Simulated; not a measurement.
# Structure: 1T-SnSSe bilayer, like faces together

1T-SnSSe bilayer, like faces together; a = 3.749 Å in the plane. The picture shows the structure after relaxing cell and atoms with PBE with D3(BJ) dispersion.

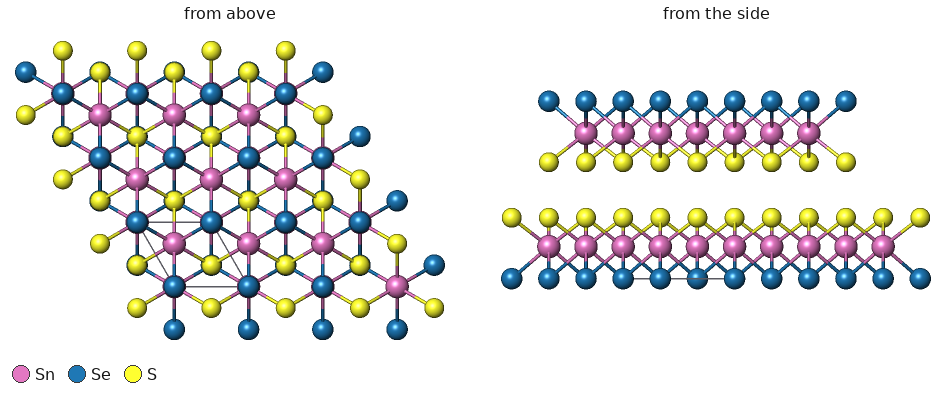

Two layers lie on one another. The gap between them, from the highest nuclei of one to the lowest of the next, measures 2.80 Å, and no bonds cross it. The closest atoms on its two sides are 3.54 Å apart. Around each Sn lie three Se and three S, at the corners of an octahedron, 2.61–2.70 Å away. Seen from above, the upper and lower neighbours of Sn show at different places, turned by about 60°, which tells the octahedron from a prism.

Run time: 81 s on 4 threads of Intel Xeon Platinum 8559C (Emerald Rapids), shared host (cell relaxation, PBE-D3(BJ), SnSeS, 6 atoms, k-mesh 12×12×1, cutoff 420 eV).
